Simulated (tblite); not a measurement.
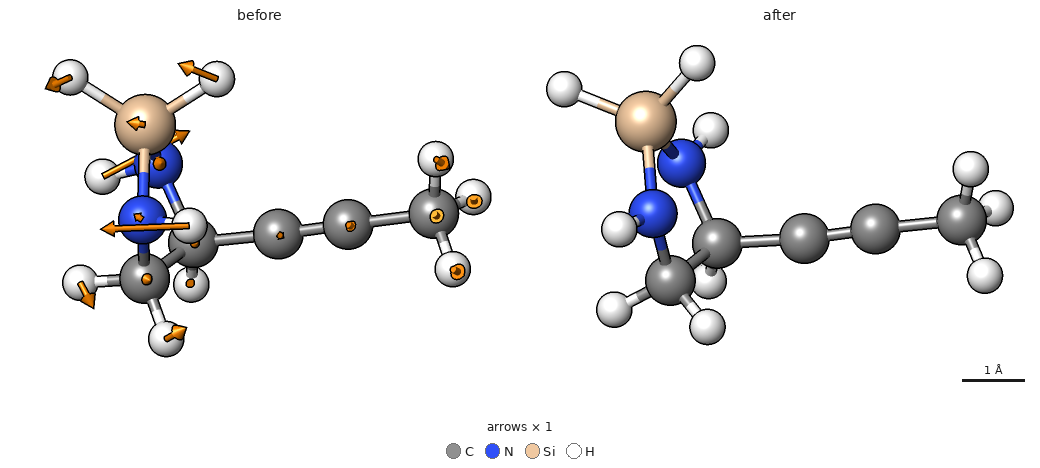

The structure of C₅H₁₀N₂Si before (left) and after (right) a relaxation, at one scale. The orange arrows give the displacements, at their true length.

Style: ball-and-stick. Shown at a tilt.

These are results of GFN2-xTB geometry optimisation, gas phase in tblite 0.8.0, not measurements. 

### What changed between the two?

The atom that moves furthest after the best rigid fit is an H atom (1.63 Å). By element the largest moves are H 1.63 Å, C 0.35 Å, Si 0.33 Å, N 0.28 Å. Near-neighbour distances that change, for instance: N–Si 1.799 → 1.722 Å, H–N 1.042 → 1.007 Å, C–H 1.124 → 1.090 Å, C–C 1.482 → 1.447 Å. Among the angles between lasting bonds that change: C–N–Si 98.9° → 111.6°, Si–N–H 113.1° → 124.6°, Si–N–H 111.8° → 123.1°. Among other motions, torsion angles change about C–C by about 25°. The energy falls by 16.2 kcal/mol in 108 geometry steps.

The GFN2-xTB geometry optimisation behind this (18 atoms in its input) took 1.4 s of wall time on one thread of Arm Neoverse N1, with a peak memory of 0.18 GiB. The host was shared with other jobs.
